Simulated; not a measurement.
# AgPd2: one candidate structure

Aim: relax AgPd2 from this start, MoSi2 (C11b) type (I4/mmm, No. 139), and see where it ends.

Program: an electronic-structure code. Level of theory: DFT PBE, scalar-relativistic, plane waves, PAW. These are calculated values, not measurements.

### 1 The system as given

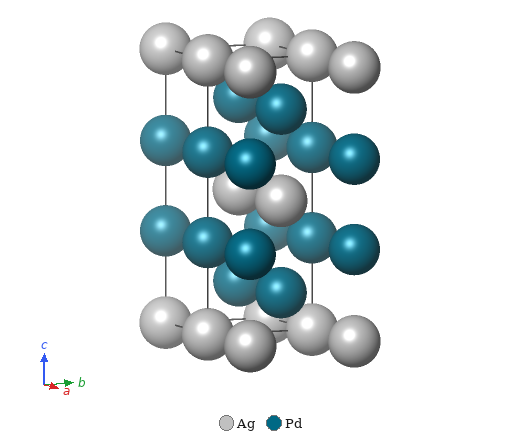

Start, viewed slightly off an axis; silver light grey, palladium blue. 2×1×1 cells are drawn. Atoms on the faces are drawn again on the opposite ones. The cell drawn here is the conventional one.

Structure file:

```xyz
3
Lattice="-1.6778 1.6778 4.1157 1.6778 -1.6778 4.1157 1.6778 1.6778 -4.1157" Properties=species:S:1:pos:R:3 pbc="T T T"
Ag    0.0000    0.0000    0.0000
Pd    0.0000    0.0000    5.4739
Pd    0.0000    0.0000    2.7575
```

### 2 A first look at the start

input.yaml

```yaml
crystal:
  lattice:
    - [-1.6777508674, 1.6777508674, 4.1157325966]
    - [1.6777508674, -1.6777508674, 4.1157325966]
    - [1.6777508674, 1.6777508674, -4.1157325966]
  atoms:
    - { symbol: Ag, position: [0.0, 0.0, 0.0] }
    - { symbol: Pd, position: [0.665, 0.665, 0.0] }
    - { symbol: Pd, position: [0.335, 0.335, 0.0] }
basis:
  ecutwfc: 420
kpoints:
  mp_grid: { grid: [8, 8, 8] }
hamiltonian:
  xc: pbe
scf:
  occupations: { method: gaussian, width: 0.1 }
  lower_state_search: "off"
output:
  forces: true
  stress: true
  eigenvalues: true
```

Command:

```console
$ dft run input.yaml --threads 1 --pin off --max-ram 2560MiB --backend cpu --events-out ev --progress --plain --runs-dir out
```

What it wrote, cut to the lines that bear on the results:

```text
[...]
SCF converged after 6 iterations
Free energy (F): -21536.029718 eV
[...]
E sigma→0 (E₀):  -21536.018617 eV
Entropy (-TS):   -0.022202 eV (-7.401 meV/atom)
Fermi energy:    18.639831 eV
[...]
--- Forces (eV/Å), atoms counted from 1 ---
  atom   1  Ag     0.00000000    -0.00000000     0.00000000
  atom   2  Pd     0.00000000     0.00000000     0.40009882
  atom   3  Pd    -0.00000000    -0.00000000    -0.40009882
[...]
--- Stress (GPa, compression-positive) ---
        6.446623      -0.000000       0.000000
       -0.000000       6.446623      -0.000000
        0.000000      -0.000000      14.046266
  P = ⅓ Tr σ = 8.9798 GPa (89.798 kbar)
--- Band table (eV; the first three rows and the last of 59) ---
[...]
```

Wall time 1.9 s (1 thread of Intel Xeon 6975P-C (Granite Rapids), shared host); peak memory 0.4 GiB.

The probe gives pressure 9.0 GPa, largest force 0.40 eV/Å, gap on this mesh none (metal). With stress or forces this large, a rough relaxation on a coarse mesh goes ahead of the careful one.

[end of part 1 of 3]
